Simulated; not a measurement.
## Run report: HO, single-point calculation

- system: HO, multiplicity 2
- method: BHLYP/3-21G, UKS

The geometry comes from this level: PBE0-D4/def2-TZVPD.

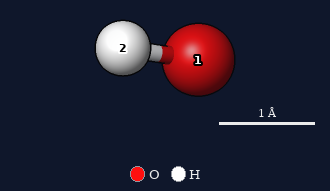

Fig. 1: The structure (ball-and-stick view, seen at an oblique angle; atoms are numbered from 1 in the order of the input). Bond lengths as drawn: H–O 0.96 Å.

Input
```yaml
crystal:
  periodic: [false, false, false]
  atoms:
    - {symbol: O, position_ang: [0.411800, -0.131800, 0.212500]}
    - {symbol: H, position_ang: [-0.411800, 0.131800, -0.212500]}
basis:
  gaussian:
    orbitals: 3-21G.json
magnetization:
  spin_polarized: true
  initial_magnetization: 1
hamiltonian:
  xc: {name: BHLYP}
accuracy: high
```

Run on 1 thread of Arm Neoverse V2, 24 GiB of memory available, shared host.

Command:
```bash
dft run run.yaml --threads 1 --pin off --max-ram 2610MiB --events-out events.jsonl --progress --plain --runs-dir runs
```

The program's output
```
Functional definition: BHLYP
  name "BHLYP"
  parameter a = 0.5
  exchange = (1 - a)*b88_x + a*exact_x
  correlation = lyp_c
150 factors; integrals over basis functions are off by at most 1.5e-8 eV
mean field evaluation 1: about -2047.7717 eV, gradient 1.2e1 eV
mean field evaluation 2: about -2048.1378 eV, gradient 8.0e0 eV
mean field evaluation 4: about -2048.3227 eV, gradient 2.7e-1 eV
mean field evaluation 8: about -2048.3225 eV, gradient 4.9e-3 eV
mean field evaluation 16: about -2048.3225 eV, gradient 4.5e-8 eV
mean field -2048.32253897 eV, -75.2744649044 hartree, gradient 4.5e-8 eV, S^2 0.751317; 0 other end points of the search recorded, 0 dependent functions left out
reference -2048.32254745 eV, -75.2744652159 hartree; 5, 4 occupied and 6, 7 virtual orbitals, 150 factors
Total energy: -2048.32254745 eV, -75.2744652159 hartree
```

Summary

```tsv
quantity	value
outcome	converged
total energy	−75.274465 hartree
basis functions	11
⟨S²⟩	0.751
SCF solution under orbital rotations	stable
peak memory	0.082 GiB
```

Time and hardware: the run behind this (2 atoms in its input) needed 0.34 s of wall time on one thread of Arm Neoverse V2. The machine was shared, and the program was a development build.
